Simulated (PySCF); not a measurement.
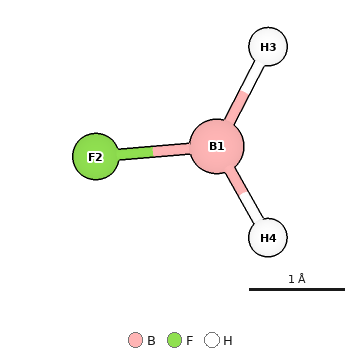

*The structure as given in the input (ball-and-stick view, seen at a tilt; atoms are numbered from 1 in the order of the input).*

**Excited-state calculation of BH2F**

- system: BH2F
- method: TDA (r2SCAN)/def2-TZVP, RKS (PySCF 2.14.0)

The geometry comes from this level: PBE0-D4/def2-TZVP.

Input (run.py)
```python
from pyscf import gto, dft, tdscf

mol = gto.Mole()
mol.atom = '''
B       -0.027300      -0.004000      -0.030800
F        1.061200      -0.296700       0.649900
H       -1.012500      -0.649100       0.186200
H        0.034200       0.889600      -0.825600
'''
mol.max_memory = 1860
mol.basis = 'def2-tzvp'
mol.verbose = 3
mol.build()

mf = dft.RKS(mol)
mf.xc = 'r2scan'
mf.conv_tol = 1e-10
mf.grids.level = 2
mf.kernel()
if not mf.converged:
    mf = mf.newton().run(mf.mo_coeff, mf.mo_occ)

etot = mf.e_tot
print('E(%s) = %.9f' % ('R2SCAN', etot))

td = mf.TDA()
td.nstates = 3
td.kernel()
td.analyze()
roots = td.e * 27.211386
osc = td.oscillator_strength()
print('state   eV      nm      f')
for i, (w, f) in enumerate(zip(roots, osc), 1):
    print('%3d %9.4f %8.1f %9.5f' % (i, w, 1239.842 / w, f))
```

Machine: 1 thread of Arm Neoverse V2, 24 GiB of memory available, shared host.

Run as:
```bash
OMP_NUM_THREADS=1 python run.py
```

Log
```
converged SCF energy = -125.914307695906
E(R2SCAN) = -125.914307696
Excitation energies (eV)
[ 6.36437358  9.75474768 10.02329478]

** Singlet excitation energies and oscillator strengths **
state   eV      nm      f
  1    6.3644    194.8   0.00000
  2    9.7547    127.1   0.01585
  3   10.0233    123.7   0.10426
```

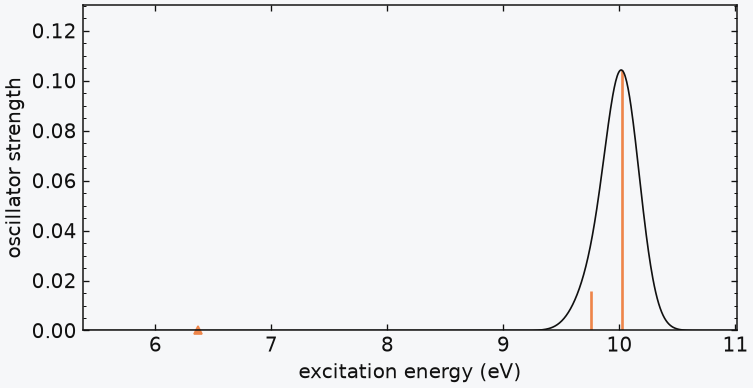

*Computed excitations as sticks (degenerate states added up, dark ones marked on the axis), with a Gaussian envelope of 0.35 eV full width at half maximum, scaled to the tallest.*

Of the 3 states the lowest lies at 6.36 eV (f = 0.000); the strongest line is at 10.02 eV, or 124 nm (f = 0.104).

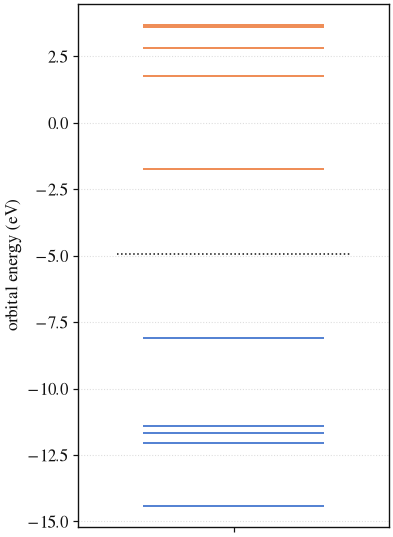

*Orbital energies near the frontier; the dotted line parts filled from empty levels, and levels within 0.02 eV of each other stand side by side.*

Highest filled −8.10 eV, lowest empty −1.75 eV, 6.35 eV apart.

Key numbers

```tsv
quantity	value
outcome	converged
total energy	−125.914308 hartree
basis functions	74
HOMO	−8.10 eV
LUMO	−1.75 eV
dipole moment	0.66 D
lowest excitation	6.36 eV
wall time	33 s
peak memory	0.33 GiB
```
